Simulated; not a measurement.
```sh
dft run in.yaml --threads 2 --pin off --events-out ev --progress --plain --max-ram 4352MiB
```

```yaml
crystal:
  periodic: [false, false, false]
  atoms:
    - {symbol: O, position_ang: [-0.909736, -0.309429, -0.797935]}
    - {symbol: Si, position_ang: [0.596632, -1.054540, 0.064615]}
    - {symbol: F, position_ang: [0.651708, 0.695593, 1.316239]}
    - {symbol: H, position_ang: [-1.813812, -0.611761, -0.630062]}
    - {symbol: H, position_ang: [-0.893430, 0.385002, -1.473707]}
    - {symbol: H, position_ang: [0.685031, 0.626594, 2.247578]}
    - {symbol: H, position_ang: [1.437912, -0.209120, -0.856219]}
basis:
  gaussian: {orbitals: def2-TZVPP}
total_charge: 1
correlation: {method: ccsd_t}
```

What structure does this define?

The species is FH4OSi(+). Judged by distances it falls into 2 fragments: H3OSi, HF. This geometry has C1 symmetry. Coordination: 1 O trigonal planar; 1 Si bent.

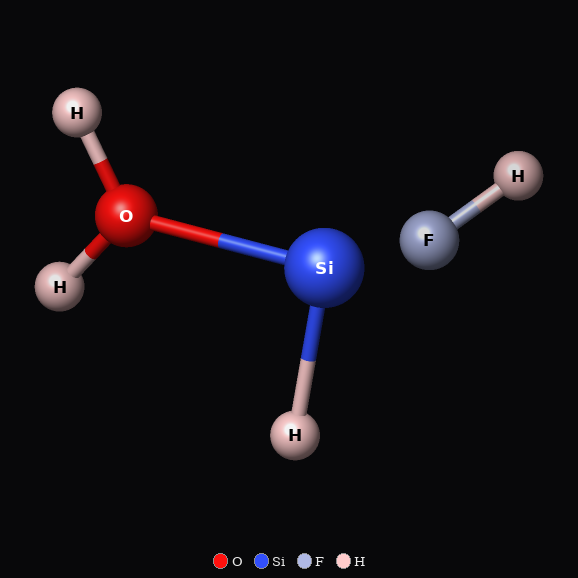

The CCSD(T)/def2-TZVPP run behind this (7 atoms in its input) needed 28 s on 2 threads of Arm Neoverse V1. The host was shared, and the program was a development build.
